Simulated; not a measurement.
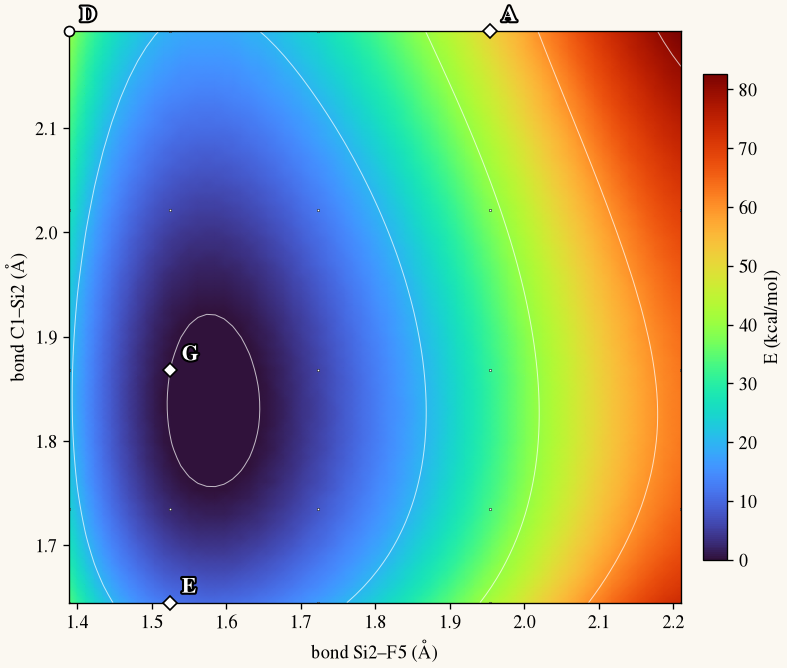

CH₃F₃Si, SMILES C[Si](F)(F)F. Two internal coordinates are moved rigidly from the geometry relaxed at PBE0-D4/def2-TZVP, all others fixed. Coordinates scanned: (1) bond Si2–F5; (2) bond C1–Si2. The grid has 5 × 5 points. Points are written as (first, second). All energies are given in kcal/mol relative to the lowest grid point. The calculation used RHF-CCSD(T), frozen core/def2-TZVPP.

The picture shows a smooth colour map with a few white contour lines, dots at the grid points, lettered points. Between grid points the surface is interpolated.

### Is E the lowest point of the computed grid?

No. E lies 12 kcal/mol above the lowest grid point, which is at (1.525 Å, 1.868 Å).

### Rank the lettered points by energy, lowest first.

G (0 kcal/mol), E (12 kcal/mol), D (40 kcal/mol), A (51 kcal/mol).

Timing: 25 timed runs behind this (CCSD(T)/def2-TZVPP; inputs of 8 atoms) took 49 to 71 s of wall time each (median 57 s), on 4 threads (processor not recorded). The program was a development build.
